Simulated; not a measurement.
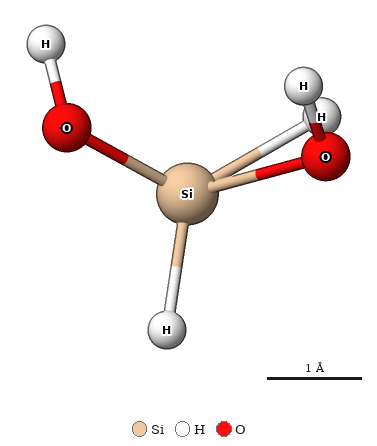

*The starting structure (ball-and-stick view, seen at a tilt).*

Bond lengths as drawn: H–O 0.98 to 0.99 Å, H–Si 1.51 to 1.66 Å and O–Si 1.67 to 1.90 Å.

## SiH₄O₂: molecular dynamics (part 1 of 5)

The run: molecular dynamics of SiH₄O₂. Method and program: RKS LDA/def2-mTZVP.

It belongs to a series of runs on one base structure; here: dynamics from the highest image of the converged band.

Input
```yaml
crystal:
  periodic: [false, false, false]
  atoms:
    - { symbol: Si, position_ang: [-0.254302, 0.120018, 0.341841] }
    - { symbol: H, position_ang: [0.934492, -0.020161, 1.49744] }
    - { symbol: O, position_ang: [1.636357, -0.037281, 0.434685] }
    - { symbol: H, position_ang: [1.886548, -0.974817, 0.263559] }
    - { symbol: H, position_ang: [-0.403172, 1.185654, -0.717379] }
    - { symbol: O, position_ang: [-0.72801, -1.244867, -0.494468] }
    - { symbol: H, position_ang: [-0.989513, -1.996648, 0.068621] }
basis:
  gaussian: { orbitals: def2-mTZVP }
hamiltonian:
  xc: lda
md:
  timestep: 0.5
  n_steps: 200
  ensemble: nve
  temperature: 300.0
  initial_velocities: maxwell_boltzmann
  seed: 7338
```

Command:
```bash
dft run input.yaml --threads 1 --pin off --max-ram 2048MiB --backend cpu --events-out ev --progress --plain --runs-dir out
```

Log
```
Engine: dft, aarch64-unknown-linux-gnu
Functional definition: SPW92
  exchange = slater_x
  correlation = pw_c
694 factors; their error is unknown
mean field evaluation 1: about -11965.1479 eV, gradient 8.3e1 eV
mean field evaluation 2: about -11892.0459 eV, gradient 2.0e2 eV
mean field evaluation 4: about -11974.9651 eV, gradient 2.2e1 eV
mean field evaluation 8: about -11976.2464 eV, gradient 1.1e-1 eV
mean field evaluation 16: about -11976.2311 eV, gradient 2.3e-4 eV
mean field -11976.23110932 eV, -440.1183754866 hartree, gradient 5.2e-5 eV, S^2 0.000000; 0 other end points of the search recorded, 0 dependent functions left out
the calculation of the forces begins
reference -11976.23114155 eV, -440.1183766711 hartree; 17, 17 occupied and 65, 65 virtual orbitals, 694 factors
md step     0: t =     0.00 fs  T =   300.0 K  F+E_penalty+E_count = -11976.23110932 eV  E_kin = 0.193890 eV  conserved = -11976.03721932 eV  (27 SCF iters)
these checks for a lower state are left out or cut short: starts, cluster_reference, orbital_swaps, neighbouring_geometries, increment
694 factors; their error is unknown
mean field -11976.22873332 eV, -440.1182881702 hartree, gradient 1.2e-5 eV, S^2 0.000000; 0 other end points of the search recorded, 0 dependent functions left out
the calculation of the forces begins
reference -11976.22876559 eV, -440.1182893561 hartree; 17, 17 occupied and 65, 65 virtual orbitals, 694 factors
md step     1: t =     0.50 fs  T =   296.4 K  F+E_penalty+E_count = -11976.22873332 eV  E_kin = 0.191547 eV  conserved = -11976.03718677 eV  (30 SCF iters)
[... from here on the SCF iterations and repeated set-up lines of each step are left out, up to the last step ...]
md step     2: t =     1.00 fs  T =   286.6 K  F+E_penalty+E_count = -11976.22232277 eV  E_kin = 0.185211 eV  conserved = -11976.03711175 eV  (31 SCF iters)
md step     3: t =     1.50 fs  T =   272.3 K  F+E_penalty+E_count = -11976.21303773 eV  E_kin = 0.176018 eV  conserved = -11976.03702018 eV  (30 SCF iters)
md step     4: t =     2.00 fs  T =   255.9 K  F+E_penalty+E_count = -11976.20230983 eV  E_kin = 0.165371 eV  conserved = -11976.03693882 eV  (30 SCF iters)
md step     5: t =     2.50 fs  T =   239.1 K  F+E_penalty+E_count = -11976.19142662 eV  E_kin = 0.154542 eV  conserved = -11976.03688508 eV  (30 SCF iters)
md step     6: t =     3.00 fs  T =   223.4 K  F+E_penalty+E_count = -11976.18125161 eV  E_kin = 0.144388 eV  conserved = -11976.03686329 eV  (30 SCF iters)
md step     7: t =     3.50 fs  T =   209.3 K  F+E_penalty+E_count = -11976.17215320 eV  E_kin = 0.135289 eV  conserved = -11976.03686463 eV  (30 SCF iters)
md step     8: t =     4.00 fs  T =   196.9 K  F+E_penalty+E_count = -11976.16414000 eV  E_kin = 0.127268 eV  conserved = -11976.03687198 eV  (30 SCF iters)
md step     9: t =     4.50 fs  T =   186.1 K  F+E_penalty+E_count = -11976.15712817 eV  E_kin = 0.120261 eV  conserved = -11976.03686730 eV  (31 SCF iters)
md step    10: t =     5.00 fs  T =   177.0 K  F+E_penalty+E_count = -11976.15122183 eV  E_kin = 0.114382 eV  conserved = -11976.03684004 eV  (30 SCF iters)
md step    11: t =     5.50 fs  T =   170.3 K  F+E_penalty+E_count = -11976.14687451 eV  E_kin = 0.110081 eV  conserved = -11976.03679363 eV  (30 SCF iters)
md step    12: t =     6.00 fs  T =   167.2 K  F+E_penalty+E_count = -11976.14483397 eV  E_kin = 0.108088 eV  conserved = -11976.03674615 eV  (31 SCF iters)
md step    13: t =     6.50 fs  T =   168.9 K  F+E_penalty+E_count = -11976.14586513 eV  E_kin = 0.109143 eV  conserved = -11976.03672237 eV  (30 SCF iters)
md step    14: t =     7.00 fs  T =   175.8 K  F+E_penalty+E_count = -11976.15037325 eV  E_kin = 0.113633 eV  conserved = -11976.03674051 eV  (31 SCF iters)
md step    15: t =     7.50 fs  T =   187.7 K  F+E_penalty+E_count = -11976.15813319 eV  E_kin = 0.121333 eV  conserved = -11976.03680045 eV  (31 SCF iters)
md step    16: t =     8.00 fs  T =   203.3 K  F+E_penalty+E_count = -11976.16829888 eV  E_kin = 0.131416 eV  conserved = -11976.03688288 eV  (29 SCF iters)
md step    17: t =     8.50 fs  T =   220.9 K  F+E_penalty+E_count = -11976.17971039 eV  E_kin = 0.142752 eV  conserved = -11976.03695801 eV  (27 SCF iters)
md step    18: t =     9.00 fs  T =   238.8 K  F+E_penalty+E_count = -11976.19135333 eV  E_kin = 0.154353 eV  conserved = -11976.03700076 eV  (30 SCF iters)
md step    19: t =     9.50 fs  T =   256.5 K  F+E_penalty+E_count = -11976.20275203 eV  E_kin = 0.165752 eV  conserved = -11976.03699982 eV  (30 SCF iters)
md step    20: t =    10.00 fs  T =   274.2 K  F+E_penalty+E_count = -11976.21414961 eV  E_kin = 0.177192 eV  conserved = -11976.03695800 eV  (29 SCF iters)
md step    21: t =    10.50 fs  T =   293.3 K  F+E_penalty+E_count = -11976.22645485 eV  E_kin = 0.189567 eV  conserved = -11976.03688762 eV  (30 SCF iters)
md step    22: t =    11.00 fs  T =   316.0 K  F+E_penalty+E_count = -11976.24102651 eV  E_kin = 0.204221 eV  conserved = -11976.03680510 eV  (30 SCF iters)
md step    23: t =    11.50 fs  T =   344.5 K  F+E_penalty+E_count = -11976.25937851 eV  E_kin = 0.222649 eV  conserved = -11976.03672974 eV  (30 SCF iters)
md step    24: t =    12.00 fs  T =   380.9 K  F+E_penalty+E_count = -11976.28283870 eV  E_kin = 0.246153 eV  conserved = -11976.03668584 eV  (29 SCF iters)
md step    25: t =    12.50 fs  T =   426.2 K  F+E_penalty+E_count = -11976.31215348 eV  E_kin = 0.275452 eV  conserved = -11976.03670167 eV  (29 SCF iters)
md step    26: t =    13.00 fs  T =   480.1 K  F+E_penalty+E_count = -11976.34707806 eV  E_kin = 0.310281 eV  conserved = -11976.03679707 eV  (28 SCF iters)
md step    27: t =    13.50 fs  T =   540.2 K  F+E_penalty+E_count = -11976.38612839 eV  E_kin = 0.349163 eV  conserved = -11976.03696584 eV  (30 SCF iters)
md step    28: t =    14.00 fs  T =   602.8 K  F+E_penalty+E_count = -11976.42673573 eV  E_kin = 0.389568 eV  conserved = -11976.03716779 eV  (31 SCF iters)
md step    29: t =    14.50 fs  T =   663.1 K  F+E_penalty+E_count = -11976.46589034 eV  E_kin = 0.428547 eV  conserved = -11976.03734382 eV  (31 SCF iters)
md step    30: t =    15.00 fs  T =   717.3 K  F+E_penalty+E_count = -11976.50103539 eV  E_kin = 0.463589 eV  conserved = -11976.03744665 eV  (31 SCF iters)
md step    31: t =    15.50 fs  T =   763.3 K  F+E_penalty+E_count = -11976.53076887 eV  E_kin = 0.493307 eV  conserved = -11976.03746201 eV  (31 SCF iters)
md step    32: t =    16.00 fs  T =   800.9 K  F+E_penalty+E_count = -11976.55504822 eV  E_kin = 0.517641 eV  conserved = -11976.03740703 eV  (30 SCF iters)
md step    33: t =    16.50 fs  T =   831.8 K  F+E_penalty+E_count = -11976.57492540 eV  E_kin = 0.537613 eV  conserved = -11976.03731199 eV  (29 SCF iters)
md step    34: t =    17.00 fs  T =   858.5 K  F+E_penalty+E_count = -11976.59206967 eV  E_kin = 0.554864 eV  conserved = -11976.03720595 eV  (31 SCF iters)
md step    35: t =    17.50 fs  T =   883.8 K  F+E_penalty+E_count = -11976.60830008 eV  E_kin = 0.571188 eV  conserved = -11976.03711252 eV  (30 SCF iters)
md step    36: t =    18.00 fs  T =   910.0 K  F+E_penalty+E_count = -11976.62519349 eV  E_kin = 0.588140 eV  conserved = -11976.03705301 eV  (29 SCF iters)
md step    37: t =    18.50 fs  T =   938.7 K  F+E_penalty+E_count = -11976.64373622 eV  E_kin = 0.606689 eV  conserved = -11976.03704673 eV  (28 SCF iters)
md step    38: t =    19.00 fs  T =   970.0 K  F+E_penalty+E_count = -11976.66402657 eV  E_kin = 0.626923 eV  conserved = -11976.03710319 eV  (28 SCF iters)
md step    39: t =    19.50 fs  T =  1002.5 K  F+E_penalty+E_count = -11976.68514175 eV  E_kin = 0.647931 eV  conserved = -11976.03721065 eV  (29 SCF iters)
md step    40: t =    20.00 fs  T =  1033.6 K  F+E_penalty+E_count = -11976.70533855 eV  E_kin = 0.668009 eV  conserved = -11976.03732944 eV  (30 SCF iters)
md step    41: t =    20.50 fs  T =  1060.3 K  F+E_penalty+E_count = -11976.72268489 eV  E_kin = 0.685287 eV  conserved = -11976.03739838 eV  (28 SCF iters)
md step    42: t =    21.00 fs  T =  1081.0 K  F+E_penalty+E_count = -11976.73599637 eV  E_kin = 0.698632 eV  conserved = -11976.03736467 eV  (28 SCF iters)
md step    43: t =    21.50 fs  T =  1096.1 K  F+E_penalty+E_count = -11976.74562447 eV  E_kin = 0.708398 eV  conserved = -11976.03722626 eV  (29 SCF iters)
md step    44: t =    22.00 fs  T =  1108.5 K  F+E_penalty+E_count = -11976.75347100 eV  E_kin = 0.716415 eV  conserved = -11976.03705627 eV  (30 SCF iters)
md step    45: t =    22.50 fs  T =  1121.7 K  F+E_penalty+E_count = -11976.76190862 eV  E_kin = 0.724940 eV  conserved = -11976.03696901 eV  (28 SCF iters)
md step    46: t =    23.00 fs  T =  1137.4 K  F+E_penalty+E_count = -11976.77212575 eV  E_kin = 0.735090 eV  conserved = -11976.03703608 eV  (29 SCF iters)
md step    47: t =    23.50 fs  T =  1154.1 K  F+E_penalty+E_count = -11976.78309694 eV  E_kin = 0.745871 eV  conserved = -11976.03722613 eV  (29 SCF iters)
md step    48: t =    24.00 fs  T =  1167.6 K  F+E_penalty+E_count = -11976.79202948 eV  E_kin = 0.754598 eV  conserved = -11976.03743108 eV  (28 SCF iters)
md step    49: t =    24.50 fs  T =  1173.4 K  F+E_penalty+E_count = -11976.79592418 eV  E_kin = 0.758374 eV  conserved = -11976.03754970 eV  (29 SCF iters)
md step    50: t =    25.00 fs  T =  1169.0 K  F+E_penalty+E_count = -11976.79306764 eV  E_kin = 0.755522 eV  conserved = -11976.03754610 eV  (29 SCF iters)
md step    51: t =    25.50 fs  T =  1154.5 K  F+E_penalty+E_count = -11976.78359338 eV  E_kin = 0.746147 eV  conserved = -11976.03744598 eV  (29 SCF iters)
md step    52: t =    26.00 fs  T =  1132.3 K  F+E_penalty+E_count = -11976.76911250 eV  E_kin = 0.731811 eV  conserved = -11976.03730164 eV  (28 SCF iters)
md step    53: t =    26.50 fs  T =  1105.9 K  F+E_penalty+E_count = -11976.75190822 eV  E_kin = 0.714745 eV  conserved = -11976.03716336 eV  (29 SCF iters)
md step    54: t =    27.00 fs  T =  1078.5 K  F+E_penalty+E_count = -11976.73413083 eV  E_kin = 0.697062 eV  conserved = -11976.03706886 eV  (29 SCF iters)
md step    55: t =    27.50 fs  T =  1052.4 K  F+E_penalty+E_count = -11976.71718139 eV  E_kin = 0.680140 eV  conserved = -11976.03704179 eV  (28 SCF iters)
md step    56: t =    28.00 fs  T =  1027.8 K  F+E_penalty+E_count = -11976.70133451 eV  E_kin = 0.664246 eV  conserved = -11976.03708850 eV  (28 SCF iters)
md step    57: t =    28.50 fs  T =  1003.4 K  F+E_penalty+E_count = -11976.68566125 eV  E_kin = 0.648471 eV  conserved = -11976.03719019 eV  (29 SCF iters)
md step    58: t =    29.00 fs  T =   976.4 K  F+E_penalty+E_count = -11976.66836146 eV  E_kin = 0.631063 eV  conserved = -11976.03729816 eV  (28 SCF iters)
md step    59: t =    29.50 fs  T =   944.2 K  F+E_penalty+E_count = -11976.64756412 eV  E_kin = 0.610223 eV  conserved = -11976.03734121 eV  (29 SCF iters)
md step    60: t =    30.00 fs  T =   905.4 K  F+E_penalty+E_count = -11976.62244107 eV  E_kin = 0.585182 eV  conserved = -11976.03725868 eV  (30 SCF iters)
md step    61: t =    30.50 fs  T =   861.9 K  F+E_penalty+E_count = -11976.59411487 eV  E_kin = 0.557064 eV  conserved = -11976.03705054 eV  (30 SCF iters)
md step    62: t =    31.00 fs  T =   818.2 K  F+E_penalty+E_count = -11976.56562018 eV  E_kin = 0.528813 eV  conserved = -11976.03680743 eV  (30 SCF iters)
md step    63: t =    31.50 fs  T =   779.6 K  F+E_penalty+E_count = -11976.54053230 eV  E_kin = 0.503863 eV  conserved = -11976.03666947 eV  (29 SCF iters)
md step    64: t =    32.00 fs  T =   749.2 K  F+E_penalty+E_count = -11976.52090644 eV  E_kin = 0.484184 eV  conserved = -11976.03672289 eV  (29 SCF iters)
md step    65: t =    32.50 fs  T =   725.8 K  F+E_penalty+E_count = -11976.50601904 eV  E_kin = 0.469092 eV  conserved = -11976.03692674 eV  (29 SCF iters)
md step    66: t =    33.00 fs  T =   705.2 K  F+E_penalty+E_count = -11976.49294616 eV  E_kin = 0.455797 eV  conserved = -11976.03714876 eV  (29 SCF iters)
md step    67: t =    33.50 fs  T =   682.7 K  F+E_penalty+E_count = -11976.47848267 eV  E_kin = 0.441214 eV  conserved = -11976.03726891 eV  (29 SCF iters)
md step    68: t =    34.00 fs  T =   655.6 K  F+E_penalty+E_count = -11976.46092971 eV  E_kin = 0.423682 eV  conserved = -11976.03724752 eV  (29 SCF iters)
md step    69: t =    34.50 fs  T =   624.5 K  F+E_penalty+E_count = -11976.44073299 eV  E_kin = 0.403615 eV  conserved = -11976.03711797 eV  (29 SCF iters)
md step    70: t =    35.00 fs  T =   592.7 K  F+E_penalty+E_count = -11976.42002145 eV  E_kin = 0.383080 eV  conserved = -11976.03694181 eV  (29 SCF iters)
md step    71: t =    35.50 fs  T =   564.6 K  F+E_penalty+E_count = -11976.40166500 eV  E_kin = 0.364889 eV  conserved = -11976.03677641 eV  (29 SCF iters)
md step    72: t =    36.00 fs  T =   544.2 K  F+E_penalty+E_count = -11976.38835734 eV  E_kin = 0.351693 eV  conserved = -11976.03666386 eV  (30 SCF iters)
md step    73: t =    36.50 fs  T =   534.3 K  F+E_penalty+E_count = -11976.38192173 eV  E_kin = 0.345290 eV  conserved = -11976.03663162 eV  (30 SCF iters)
md step    74: t =    37.00 fs  T =   535.6 K  F+E_penalty+E_count = -11976.38286474 eV  E_kin = 0.346174 eV  conserved = -11976.03669064 eV  (29 SCF iters)
md step    75: t =    37.50 fs  T =   546.8 K  F+E_penalty+E_count = -11976.39021532 eV  E_kin = 0.353386 eV  conserved = -11976.03682916 eV  (30 SCF iters)
md step    76: t =    38.00 fs  T =   564.4 K  F+E_penalty+E_count = -11976.40174574 eV  E_kin = 0.364740 eV  conserved = -11976.03700524 eV  (30 SCF iters)
md step    77: t =    38.50 fs  T =   584.1 K  F+E_penalty+E_count = -11976.41466922 eV  E_kin = 0.377521 eV  conserved = -11976.03714865 eV  (28 SCF iters)
md step    78: t =    39.00 fs  T =   602.8 K  F+E_penalty+E_count = -11976.42675308 eV  E_kin = 0.389569 eV  conserved = -11976.03718380 eV  (29 SCF iters)
md step    79: t =    39.50 fs  T =   619.5 K  F+E_penalty+E_count = -11976.43746705 eV  E_kin = 0.400391 eV  conserved = -11976.03707568 eV  (29 SCF iters)
md step    80: t =    40.00 fs  T =   636.8 K  F+E_penalty+E_count = -11976.44846530 eV  E_kin = 0.411590 eV  conserved = -11976.03687504 eV  (29 SCF iters)
md step    81: t =    40.50 fs  T =   659.2 K  F+E_penalty+E_count = -11976.46276614 eV  E_kin = 0.426053 eV  conserved = -11976.03671276 eV  (29 SCF iters)
md step    82: t =    41.00 fs  T =   690.2 K  F+E_penalty+E_count = -11976.48277075 eV  E_kin = 0.446053 eV  conserved = -11976.03671823 eV  (30 SCF iters)
md step    83: t =    41.50 fs  T =   729.4 K  F+E_penalty+E_count = -11976.50834334 eV  E_kin = 0.471425 eV  conserved = -11976.03691813 eV  (29 SCF iters)
md step    84: t =    42.00 fs  T =   772.4 K  F+E_penalty+E_count = -11976.53641247 eV  E_kin = 0.499197 eV  conserved = -11976.03721516 eV  (29 SCF iters)
md step    85: t =    42.50 fs  T =   812.2 K  F+E_penalty+E_count = -11976.56240161 eV  E_kin = 0.524934 eV  conserved = -11976.03746778 eV  (29 SCF iters)
md step    86: t =    43.00 fs  T =   842.9 K  F+E_penalty+E_count = -11976.58235948 eV  E_kin = 0.544775 eV  conserved = -11976.03758446 eV  (31 SCF iters)
md step    87: t =    43.50 fs  T =   861.6 K  F+E_penalty+E_count = -11976.59439868 eV  E_kin = 0.556843 eV  conserved = -11976.03755609 eV  (30 SCF iters)
md step    88: t =    44.00 fs  T =   868.8 K  F+E_penalty+E_count = -11976.59890853 eV  E_kin = 0.561480 eV  conserved = -11976.03742838 eV  (29 SCF iters)
md step    89: t =    44.50 fs  T =   867.4 K  F+E_penalty+E_count = -11976.59787948 eV  E_kin = 0.560614 eV  conserved = -11976.03726540 eV  (29 SCF iters)
md step    90: t =    45.00 fs  T =   861.5 K  F+E_penalty+E_count = -11976.59389563 eV  E_kin = 0.556769 eV  conserved = -11976.03712633 eV  (30 SCF iters)
md step    91: t =    45.50 fs  T =   854.3 K  F+E_penalty+E_count = -11976.58917208 eV  E_kin = 0.552115 eV  conserved = -11976.03705698 eV  (31 SCF iters)
md step    92: t =    46.00 fs  T =   847.5 K  F+E_penalty+E_count = -11976.58481150 eV  E_kin = 0.547729 eV  conserved = -11976.03708251 eV  (30 SCF iters)
md step    93: t =    46.50 fs  T =   840.5 K  F+E_penalty+E_count = -11976.58040842 eV  E_kin = 0.543210 eV  conserved = -11976.03719836 eV  (31 SCF iters)
md step    94: t =    47.00 fs  T =   830.6 K  F+E_penalty+E_count = -11976.57414941 eV  E_kin = 0.536789 eV  conserved = -11976.03736091 eV  (31 SCF iters)
md step    95: t =    47.50 fs  T =   813.9 K  F+E_penalty+E_count = -11976.56353184 eV  E_kin = 0.526042 eV  conserved = -11976.03748962 eV  (30 SCF iters)
md step    96: t =    48.00 fs  T =   787.8 K  F+E_penalty+E_count = -11976.54662815 eV  E_kin = 0.509133 eV  conserved = -11976.03749505 eV  (29 SCF iters)
md step    97: t =    48.50 fs  T =   752.1 K  F+E_penalty+E_count = -11976.52343311 eV  E_kin = 0.486099 eV  conserved = -11976.03733431 eV  (30 SCF iters)
md step    98: t =    49.00 fs  T =   710.8 K  F+E_penalty+E_count = -11976.49645075 eV  E_kin = 0.459386 eV  conserved = -11976.03706448 eV  (29 SCF iters)
md step    99: t =    49.50 fs  T =   669.9 K  F+E_penalty+E_count = -11976.46978365 eV  E_kin = 0.432953 eV  conserved = -11976.03683091 eV  (30 SCF iters)
md step   100: t =    50.00 fs  T =   634.7 K  F+E_penalty+E_count = -11976.44695446 eV  E_kin = 0.410185 eV  conserved = -11976.03676911 eV  (30 SCF iters)
md step   101: t =    50.50 fs  T =   606.6 K  F+E_penalty+E_count = -11976.42891554 eV  E_kin = 0.392020 eV  conserved = -11976.03689556 eV  (29 SCF iters)
md step   102: t =    51.00 fs  T =   582.9 K  F+E_penalty+E_count = -11976.41380632 eV  E_kin = 0.376706 eV  conserved = -11976.03710024 eV  (29 SCF iters)
md step   103: t =    51.50 fs  T =   559.1 K  F+E_penalty+E_count = -11976.39856207 eV  E_kin = 0.361317 eV  conserved = -11976.03724545 eV  (30 SCF iters)
md step   104: t =    52.00 fs  T =   531.8 K  F+E_penalty+E_count = -11976.38097898 eV  E_kin = 0.343719 eV  conserved = -11976.03725976 eV  (29 SCF iters)
md step   105: t =    52.50 fs  T =   500.8 K  F+E_penalty+E_count = -11976.36084624 eV  E_kin = 0.323692 eV  conserved = -11976.03715399 eV  (30 SCF iters)
md step   106: t =    53.00 fs  T =   468.6 K  F+E_penalty+E_count = -11976.33984117 eV  E_kin = 0.302858 eV  conserved = -11976.03698284 eV  (29 SCF iters)
md step   107: t =    53.50 fs  T =   439.3 K  F+E_penalty+E_count = -11976.32070470 eV  E_kin = 0.283898 eV  conserved = -11976.03680683 eV  (30 SCF iters)
md step   108: t =    54.00 fs  T =   417.1 K  F+E_penalty+E_count = -11976.30627269 eV  E_kin = 0.269597 eV  conserved = -11976.03667603 eV  (30 SCF iters)
md step   109: t =    54.50 fs  T =   405.4 K  F+E_penalty+E_count = -11976.29864933 eV  E_kin = 0.262023 eV  conserved = -11976.03662606 eV  (30 SCF iters)
md step   110: t =    55.00 fs  T =   405.3 K  F+E_penalty+E_count = -11976.29861733 eV  E_kin = 0.261943 eV  conserved = -11976.03667414 eV  (29 SCF iters)
md step   111: t =    55.50 fs  T =   415.5 K  F+E_penalty+E_count = -11976.30536480 eV  E_kin = 0.268554 eV  conserved = -11976.03681073 eV  (30 SCF iters)
md step   112: t =    56.00 fs  T =   432.7 K  F+E_penalty+E_count = -11976.31665470 eV  E_kin = 0.279662 eV  conserved = -11976.03699229 eV  (30 SCF iters)
md step   113: t =    56.50 fs  T =   452.4 K  F+E_penalty+E_count = -11976.32953221 eV  E_kin = 0.292387 eV  conserved = -11976.03714528 eV  (30 SCF iters)
md step   114: t =    57.00 fs  T =   470.8 K  F+E_penalty+E_count = -11976.34148064 eV  E_kin = 0.304289 eV  conserved = -11976.03719208 eV  (30 SCF iters)
md step   115: t =    57.50 fs  T =   486.6 K  F+E_penalty+E_count = -11976.35160641 eV  E_kin = 0.314509 eV  conserved = -11976.03709746 eV  (30 SCF iters)
```

The LDA/def2-mTZVP dynamics run behind this (7 atoms in its input) needed 3.9 min on one thread of Arm Neoverse V1, with a peak memory of 0.13 GiB. The host was shared with other jobs. The program was a development build.
